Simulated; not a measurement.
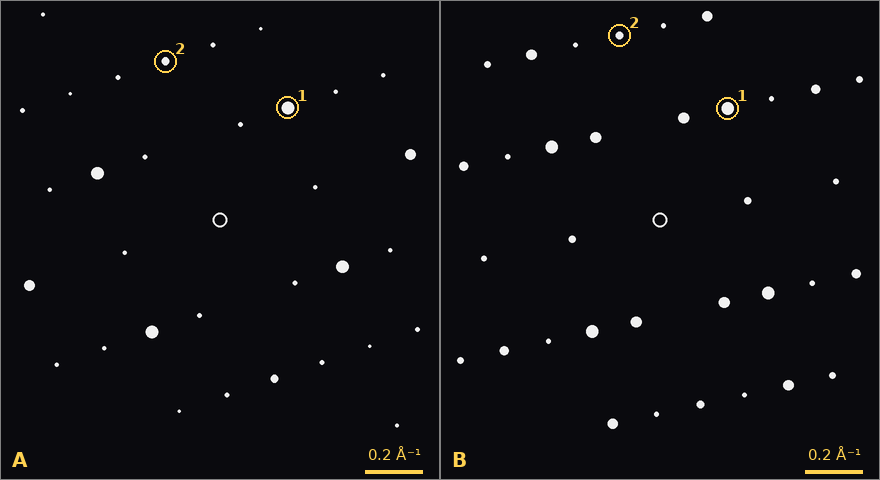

Kinematic electron diffraction patterns (300 kV, B = 0.5 Å², same scale) along [110] of the run's own cell, for the start and the end of one relaxation of RuAu with DFT, PAW plane waves, pbe. k mesh 5×7×4. The start is a generated model structure, and the relaxation ends in the nearest stationary point of its symmetry, not necessarily the ground state. Spot 1 is -1 1 -2 and spot 2 is -2 2 0 in both.

Start structure:

```yaml
crystal:
  lattice:
    - [5.78014, 0.00000, 0.00000]
    - [0.00000, 3.47988, 0.00000]
    - [0.00000, 0.00000, 6.25699]
  atoms:
    - { symbol: Ru, position: [0.19000, 0.25000, 0.57500] }
    - { symbol: Ru, position: [0.31000, 0.75000, 0.07500] }
    - { symbol: Ru, position: [0.69000, 0.25000, 0.92500] }
    - { symbol: Ru, position: [0.81000, 0.75000, 0.42500] }
    - { symbol: Au, position: [0.00500, 0.25000, 0.18800] }
    - { symbol: Au, position: [0.49500, 0.75000, 0.68800] }
    - { symbol: Au, position: [0.50500, 0.25000, 0.31200] }
    - { symbol: Au, position: [0.99500, 0.75000, 0.81200] }
```

> Which pattern belongs to the start structure, and which to the relaxed one?

B is the start: its cell gives d(1) = 2.158 Å, d(2) = 1.491 Å and an angle of 43.6°. A is the relaxed structure, with d(1) = 2.149 Å (-0.4 %), d(2) = 1.678 Å (+12.6 %) and 50.2°.

> Name reflections whose intensity changes strongly on relaxation.

1 -1 1 goes from 61 to 1.2 % of the strongest spot; 0 0 2 goes from 11 to 0.83 % of the strongest spot.

> What did the relaxation do to the structure and the energy?

The volume changed by +0.2 % to 15.77 Å³ an atom; with the mean shift removed, the atoms moved by up to 0.62 Å relative to the cell; the space group stayed Pnma (No. 62); the free energy fell by 750 meV an atom. Relaxed cell: a = 4.816 Å, b = 4.681 Å, c = 5.597 Å, α = 90.00°, β = 90.00°, γ = 90.00°.

Time and hardware: the run behind this (8 atoms in its input) took 5.6 min of wall time on 2 threads of Intel Xeon 6975P-C (Granite Rapids). Command: `dft run input.yaml --threads 2 --pin off --max-ram 3584MiB --backend cpu --events-out ev --progress --plain --runs-dir out`. The host was shared with other jobs. The program was a development build.
